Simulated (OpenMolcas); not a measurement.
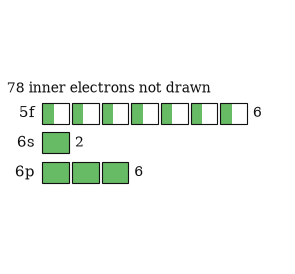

The outer shells of the leading configuration of the lowest level: a box for each of the 2l + 1 orbitals, shaded by the share of the shell that is filled, with the electron count at the right.

Multiconfigurational calculation: Cm⁴⁺ complex (part 1 of 2)

System: Cm⁴⁺ with 2 ligands (Br; linear, 2.66 Å), with no charges around it.
Method: state-averaged CASSCF, active space 6 electrons in the shell 5f, basis ANO-RCC-VDZP on the metal and ANO-RCC-VDZP on the ligands, DKH2 scalar Hamiltonian, spin-orbit coupling by RASSI with atomic mean-field integrals (OpenMolcas).

## Input file
```
&GATEWAY
Coord
3

Cm 0.0 0.0 0.0
Br 0.000000 0.000000 2.660000
Br 0.000000 0.000000 -2.660000
Basis=Cm.ANO-RCC-VDZP,Br.ANO-RCC-VDZP
Group=XYZ
NoMove
AngMom=0.0 0.0 0.0
AMFI
RICD
&SEWARD
&RASSCF
FileOrb=start.orb
Symmetry=1
Spin=7
nActEl=6 0 0
Inactive=39 40
Ras2=0 7
CIRoot=7 7 1
SDav=7
CIMx=300
Iter=150 100
PrWF=0.3
OrbListing=Nothing
MaxOrb=0
LevShft=1.0
>>> COPY $Project.JobIph JOB001
&RASSCF
FileOrb=start.orb
Symmetry=1
Spin=5
nActEl=6 0 0
Inactive=39 40
Ras2=0 7
CIRoot=140 140 1
SDav=140
CIMx=300
Iter=150 100
PrWF=0.3
OrbListing=Nothing
MaxOrb=0
CIOnly
LevShft=1.0
>>> COPY $Project.JobIph JOB002
&RASSCF
FileOrb=start.orb
Symmetry=1
Spin=3
nActEl=6 0 0
Inactive=39 40
Ras2=0 7
CIRoot=162 162 1
SDav=588
CIMx=300
Iter=150 100
PrWF=0.3
OrbListing=Nothing
MaxOrb=0
CIOnly
LevShft=1.0
>>> COPY $Project.JobIph JOB003
&RASSCF
FileOrb=start.orb
Symmetry=1
Spin=1
nActEl=6 0 0
Inactive=39 40
Ras2=0 7
CIRoot=162 162 1
SDav=490
CIMx=300
Iter=150 100
PrWF=0.3
OrbListing=Nothing
MaxOrb=0
CIOnly
LevShft=1.0
>>> COPY $Project.JobIph JOB004
&RASSI
NrOfJobIphs=4 7 85 75 2
1 2 3 4 5 6 7
1 2 3 4 5 6 7 8 9 10 11 12 13 14 15 16 17 18 19 20 21 22 23 24 25 26 27
28 29 30 31 32 33 34 35 36 37 38 39 40 41 42 43 44 45 46 47 48 49 50 51
52 53 54 55 56 57 58 59 60 61 62 63 64 65 66 67 68 69 70 71 72 73 74 75
76 77 78 79 80 81 82 83 84 85
1 2 3 4 5 6 7 8 9 10 11 12 13 14 15 16 17 18 19 20 21 22 23 24 25 26 27
28 29 30 31 32 33 34 35 36 37 38 39 40 41 42 43 44 45 46 47 48 49 50 51
52 53 54 55 56 57 58 59 60 61 62 63 64 65 66 67 68 69 70 71 72 73 74 75
1 2
IphNames
JOB001
JOB002
JOB003
JOB004
EJob
SpinOrbit
DIPRint=1.0
SOCoupling=1000.0
Subsets=2
Property=9
'ANGMOM' 1 'ANGMOM' 2 'ANGMOM' 3 'MLTPL  1' 1 'MLTPL  1' 2 'MLTPL  1' 3
'AMFI' 1 'AMFI' 2 'AMFI' 3
SOProperty=3
'ANGMOM' 1 'ANGMOM' 2 'ANGMOM' 3
```

The file start.orb holds starting orbitals from an earlier step. A driver script formed the levels outside the program, from RASSI's spin-orbit matrix and the active-space energies, averaged over the components of each term or state.

Launched with:
```bash
OMP_NUM_THREADS=1 MOLCAS_MEM=2457 MOLCAS_PROJECT=a pymolcas a.inp > a.log  # once for each step of the input, in one work folder
```

## Log (extracts)
```
--- SEWARD ---
Basis set label: CM.ANO-RCC...8S7P5D3F1G.

      Electronic valence basis set:
      ------------------
      Associated Effective Charge  96.000000 au
      Associated Actual Charge     96.000000 au
      Nuclear Model: Point charge

      Shell  nPrim  nBasis  Cartesian Spherical Contaminant
         s      26       8        X
         p      23       7        X
         d      17       5                 X
         f      13       3                 X
         g       5       1                 X
                  Relativistic Douglas-Kroll-Hess integrals:
                    - DKH order of Hamiltonian: 2
                    - DKH order of Properties : 0
                  Atomic mean-field integrals
--- RASSCF ---
Wave function specifications:
      -----------------------------

      Number of closed shell electrons         158
      Number of electrons in active shells       6
      Max number of holes in RAS1 space          0
      Max nr of electrons in RAS3 space          0
      Number of inactive orbitals               79
      Number of active orbitals                  7
      Number of secondary orbitals              52
      Spin quantum number                      3.0
      State symmetry                             1
Orbital specifications:
      -----------------------

      Symmetry species                           1   2
                                                ag  au
      Frozen orbitals                            0   0
      Inactive orbitals                         39  40
      Active orbitals                            0   7
      RAS1 orbitals                              0   0
      RAS2 orbitals                              0   7
      RAS3 orbitals                              0   0
      Secondary orbitals                        30  22
      Deleted orbitals                           0   0
      Number of basis functions                 69  69
      Number of CSFs                             7
      Number of root(s) required                 7
      Iter CI   SX   CI       RASSCF       Energy    max ROT     max BLB   max BLB  Level Ln srch  Step   QN
          iter iter root      energy       change     param      element    value   shift minimum  type update
 Nr of preliminary CI iterations:   1
      Total energies have been shifted. Add               -36000.00 au
        1   1   15    0  -398.28931694    0.00E+00   6.28E-02   21  54 1  3.65E-01*  1.70   0.00    SX    NO
        2   1   15    0  -398.72240683   -4.33E-01* -6.18E-02   34  51 1  2.40E-01*  1.38   0.00    SX    NO
        3   1   15    0  -398.88917646   -1.67E-01* -5.18E-02   34  51 1  1.80E-01*  1.26   0.00    SX    NO
        4   1   14    0  -398.97512761   -8.60E-02* -4.28E-02   28  52 1 -1.29E-01*  1.18   0.00    SX    NO
        5   1   14    0  -399.02143564   -4.63E-02*  4.92E-02   31  50 1 -9.74E-02*  1.12   2.50    LS   YES
        6   1   14    0  -399.05273674   -3.13E-02* -4.26E-02   31  50 1 -5.00E-02*  1.04   1.60    QN   YES
        7   1   14    0  -399.06521886   -1.25E-02* -2.30E-02   34  60 1  3.05E-02*  1.00   1.35    QN   YES
        8   1   13    0  -399.06929315   -4.07E-03* -1.69E-02   34  54 1 -2.68E-02*  0.99   1.65    QN   YES
        9   1   13    0  -399.07112957   -1.84E-03* -1.07E-02   34  54 1 -1.71E-02*  0.99   1.43    QN   YES
       10   1   13    0  -399.07172330   -5.94E-04*  9.29E-03   34  54 1 -9.13E-03*  0.99   1.65    QN   YES
        ...
       23   1    8    0  -399.07213255    1.70E-08* -1.08E-04   26  61 2 -9.18E-05   0.99   0.31    LS   YES
       24   1    7    0  -399.07213257   -1.92E-08* -3.81E-05   35  57 2 -5.87E-05   0.99   1.45    QN   YES
       25   1    7    0  -399.07213258   -1.06E-08* -2.33E-05   35  57 2 -3.29E-05   0.99   1.61    QN   YES
       26   1    6    0  -399.07213258   -4.06E-09  -1.42E-05   34  51 1 -1.06E-05   0.99   1.25    QN   YES
      Convergence after 26 iterations
       27   1    6    0  -399.07213258   -6.77E-10  -1.42E-05   35  60 2 -6.18E-06   0.99   1.25    QN   YES
      Natural orbitals and occupation numbers for root  1
      sym 2:   1.000000   1.000000   1.000000   0.000000   1.000000   1.000000   1.000000
      Natural orbitals and occupation numbers for root  2
      sym 2:   1.000000   1.000000  -0.000000   1.000000   1.000000   1.000000   1.000000
      Natural orbitals and occupation numbers for root  3
      sym 2:   1.000000   1.000000   1.000000   1.000000   0.000000   1.000000   1.000000
::    RASSCF root number  1 Total energy: -36399.10226595
::    RASSCF root number  2 Total energy: -36399.08076364
::    RASSCF root number  3 Total energy: -36399.08076364
::    RASSCF root number  4 Total energy: -36399.06492668
::    RASSCF root number  5 Total energy: -36399.06492668
::    RASSCF root number  6 Total energy: -36399.05564075
::    RASSCF root number  7 Total energy: -36399.05564075
--- RASSCF ---
Wave function specifications:
      -----------------------------

      Number of closed shell electrons         158
      Number of electrons in active shells       6
      Max number of holes in RAS1 space          0
      Max nr of electrons in RAS3 space          0
      Number of inactive orbitals               79
      Number of active orbitals                  7
      Number of secondary orbitals              52
      Spin quantum number                      2.0
      State symmetry                             1
Orbital specifications:
      -----------------------

      Symmetry species                           1   2
                                                ag  au
      Frozen orbitals                            0   0
      Inactive orbitals                         39  40
      Active orbitals                            0   7
      RAS1 orbitals                              0   0
      RAS2 orbitals                              0   7
      RAS3 orbitals                              0   0
      Secondary orbitals                        30  22
      Deleted orbitals                           0   0
      Number of basis functions                 69  69
      Number of CSFs                           140
      Number of root(s) required               140
      Iter CI   SX   CI       RASSCF       Energy    max ROT     max BLB   max BLB  Level Ln srch  Step   QN
          iter iter root      energy       change     param      element    value   shift minimum  type update
 Nr of preliminary CI iterations:   1
        1   1    0    0-36398.90516286    0.00E+00   0.00E+00   47  54 2 -1.33E-02*  0.00   0.00    SX    NO
      Natural orbitals and occupation numbers for root  1
      sym 2:   0.473892   0.974550   0.848610   0.870203   1.022429   0.940225   0.870091
      Natural orbitals and occupation numbers for root  2
      sym 2:   0.870091   0.940225   1.022429   0.473892   0.848610   0.974550   0.870203
      Natural orbitals and occupation numbers for root  3
      sym 2:   0.997860   0.937183   0.995224   0.139467   0.995224   0.937183   0.997860
::    RASSCF root number  1 Total energy: -36398.99551009
::    RASSCF root number  2 Total energy: -36398.99551009
::    RASSCF root number  3 Total energy: -36398.99499947
::    RASSCF root number  4 Total energy: -36398.99091168
::    RASSCF root number  5 Total energy: -36398.99091168
::    RASSCF root number  6 Total energy: -36398.99039369
::    RASSCF root number  7 Total energy: -36398.99039369
::    RASSCF root number  8 Total energy: -36398.98700535
::    RASSCF root number  9 Total energy: -36398.98700535
::    RASSCF root number 10 Total energy: -36398.98615563
::    RASSCF root number 11 Total energy: -36398.98615563
::    RASSCF root number 12 Total energy: -36398.98574790
::    RASSCF root number 13 Total energy: -36398.98574790
::    RASSCF root number 14 Total energy: -36398.98339065
::    RASSCF root number 15 Total energy: -36398.98339065
::    RASSCF root number 16 Total energy: -36398.98244164
::    RASSCF root number 17 Total energy: -36398.98244164
::    RASSCF root number 18 Total energy: -36398.97904012
::    RASSCF root number 19 Total energy: -36398.97904012
::    RASSCF root number 20 Total energy: -36398.97646504
::    RASSCF root number 21 Total energy: -36398.97529849
::    RASSCF root number 22 Total energy: -36398.97463363
::    RASSCF root number 23 Total energy: -36398.97463363
::    RASSCF root number 24 Total energy: -36398.97245336
::    RASSCF root number 25 Total energy: -36398.97245336
::    RASSCF root number 26 Total energy: -36398.97130351
::    RASSCF root number 27 Total energy: -36398.97130351
::    RASSCF root number 28 Total energy: -36398.97006334
::    RASSCF root number 29 Total energy: -36398.97006334
::    RASSCF root number 30 Total energy: -36398.96941253
--- RASSCF ---
Wave function specifications:
      -----------------------------

      Number of closed shell electrons         158
      Number of electrons in active shells       6
      Max number of holes in RAS1 space          0
      Max nr of electrons in RAS3 space          0
      Number of inactive orbitals               79
      Number of active orbitals                  7
      Number of secondary orbitals              52
      Spin quantum number                      1.0
      State symmetry                             1
Orbital specifications:
      -----------------------

      Symmetry species                           1   2
                                                ag  au
      Frozen orbitals                            0   0
      Inactive orbitals                         39  40
      Active orbitals                            0   7
      RAS1 orbitals                              0   0
      RAS2 orbitals                              0   7
      RAS3 orbitals                              0   0
      Secondary orbitals                        30  22
      Deleted orbitals                           0   0
      Number of basis functions                 69  69
      Number of CSFs                           588
      Number of root(s) required               162
      Iter CI   SX   CI       RASSCF       Energy    max ROT     max BLB   max BLB  Level Ln srch  Step   QN
          iter iter root      energy       change     param      element    value   shift minimum  type update
 Nr of preliminary CI iterations:   1
        1   1    0    0-36398.90175330    0.00E+00   0.00E+00   28  43 1 -2.24E-02*  0.00   0.00    SX    NO
      Natural orbitals and occupation numbers for root  1
      sym 2:   1.000000   0.953591   1.000000   0.092818   1.000000   0.953591   1.000000
      Natural orbitals and occupation numbers for root  2
      sym 2:   1.000000   0.953591   1.000000   0.092818   1.000000   0.953591   1.000000
      Natural orbitals and occupation numbers for root  3
      sym 2:   0.983373   0.936640   1.012551   0.134873   1.012551   0.936640   0.983373
::    RASSCF root number  1 Total energy: -36398.93443483
::    RASSCF root number  2 Total energy: -36398.93443483
::    RASSCF root number  3 Total energy: -36398.93029372
::    RASSCF root number  4 Total energy: -36398.93029372
::    RASSCF root number  5 Total energy: -36398.92747934
::    RASSCF root number  6 Total energy: -36398.92747934
::    RASSCF root number  7 Total energy: -36398.92624186
::    RASSCF root number  8 Total energy: -36398.92624186
::    RASSCF root number  9 Total energy: -36398.92332329
::    RASSCF root number 10 Total energy: -36398.92244625
::    RASSCF root number 11 Total energy: -36398.92244625
::    RASSCF root number 12 Total energy: -36398.92229834
::    RASSCF root number 13 Total energy: -36398.92229834
::    RASSCF root number 14 Total energy: -36398.91992068
::    RASSCF root number 15 Total energy: -36398.91992068
::    RASSCF root number 16 Total energy: -36398.91911273
::    RASSCF root number 17 Total energy: -36398.91911273
::    RASSCF root number 18 Total energy: -36398.91872335
::    RASSCF root number 19 Total energy: -36398.91872335
::    RASSCF root number 20 Total energy: -36398.91859095
::    RASSCF root number 21 Total energy: -36398.91859095
::    RASSCF root number 22 Total energy: -36398.91840756
::    RASSCF root number 23 Total energy: -36398.91840756
::    RASSCF root number 24 Total energy: -36398.91798673
::    RASSCF root number 25 Total energy: -36398.91797080
::    RASSCF root number 26 Total energy: -36398.91797080
::    RASSCF root number 27 Total energy: -36398.91581973
::    RASSCF root number 28 Total energy: -36398.91581973
::    RASSCF root number 29 Total energy: -36398.91577506
::    RASSCF root number 30 Total energy: -36398.91577506
--- RASSCF ---
Wave function specifications:
      -----------------------------

      Number of closed shell electrons         158
      Number of electrons in active shells       6
      Max number of holes in RAS1 space          0
      Max nr of electrons in RAS3 space          0
      Number of inactive orbitals               79
      Number of active orbitals                  7
      Number of secondary orbitals              52
      Spin quantum number                      0.0
      State symmetry                             1
Orbital specifications:
      -----------------------

      Symmetry species                           1   2
                                                ag  au
      Frozen orbitals                            0   0
      Inactive orbitals                         39  40
      Active orbitals                            0   7
      RAS1 orbitals                              0   0
      RAS2 orbitals                              0   7
      RAS3 orbitals                              0   0
      Secondary orbitals                        30  22
      Deleted orbitals                           0   0
      Number of basis functions                 69  69
      Number of CSFs                           490
      Number of root(s) required               162
      Iter CI   SX   CI       RASSCF       Energy    max ROT     max BLB   max BLB  Level Ln srch  Step   QN
          iter iter root      energy       change     param      element    value   shift minimum  type update
 Nr of preliminary CI iterations:   1
        1   1    0    0-36398.86091872    0.00E+00   0.00E+00   47  54 2 -2.24E-02*  0.00   0.00    SX    NO
      Natural orbitals and occupation numbers for root  1
      sym 2:   1.000000   1.000000   1.000000   0.000000   1.000000   1.000000   1.000000
      Natural orbitals and occupation numbers for root  2
      sym 2:   1.000000   1.000000   1.000000   0.000000   1.000000   1.000000   1.000000
      Natural orbitals and occupation numbers for root  3
      sym 2:   1.000000   1.000000   0.500000   1.000000   0.500000   1.000000   1.000000
::    RASSCF root number  1 Total energy: -36398.90954396
::    RASSCF root number  2 Total energy: -36398.90954396
::    RASSCF root number  3 Total energy: -36398.89304800
::    RASSCF root number  4 Total energy: -36398.89304800
::    RASSCF root number  5 Total energy: -36398.89037754
::    RASSCF root number  6 Total energy: -36398.89037754
::    RASSCF root number  7 Total energy: -36398.88964945
::    RASSCF root number  8 Total energy: -36398.88964945
::    RASSCF root number  9 Total energy: -36398.88963106
::    RASSCF root number 10 Total energy: -36398.88963106
::    RASSCF root number 11 Total energy: -36398.88913214
::    RASSCF root number 12 Total energy: -36398.88901171
::    RASSCF root number 13 Total energy: -36398.88901171
::    RASSCF root number 14 Total energy: -36398.88875777
::    RASSCF root number 15 Total energy: -36398.88875777
::    RASSCF root number 16 Total energy: -36398.88856145
::    RASSCF root number 17 Total energy: -36398.88856145
::    RASSCF root number 18 Total energy: -36398.88741111
::    RASSCF root number 19 Total energy: -36398.88741111
::    RASSCF root number 20 Total energy: -36398.88527000
::    RASSCF root number 21 Total energy: -36398.88527000
::    RASSCF root number 22 Total energy: -36398.88437503
::    RASSCF root number 23 Total energy: -36398.88437503
::    RASSCF root number 24 Total energy: -36398.88434386
::    RASSCF root number 25 Total energy: -36398.88434386
::    RASSCF root number 26 Total energy: -36398.88348769
::    RASSCF root number 27 Total energy: -36398.88348769
::    RASSCF root number 28 Total energy: -36398.88348340
::    RASSCF root number 29 Total energy: -36398.88348340
::    RASSCF root number 30 Total energy: -36398.88310506
```

(Continued in part 2.) Outcome of the run: converged.

Cost: the OpenMolcas run behind this (3 atoms in its input) took 2.1 min on one thread of Arm Neoverse V1. The host was shared with other jobs.
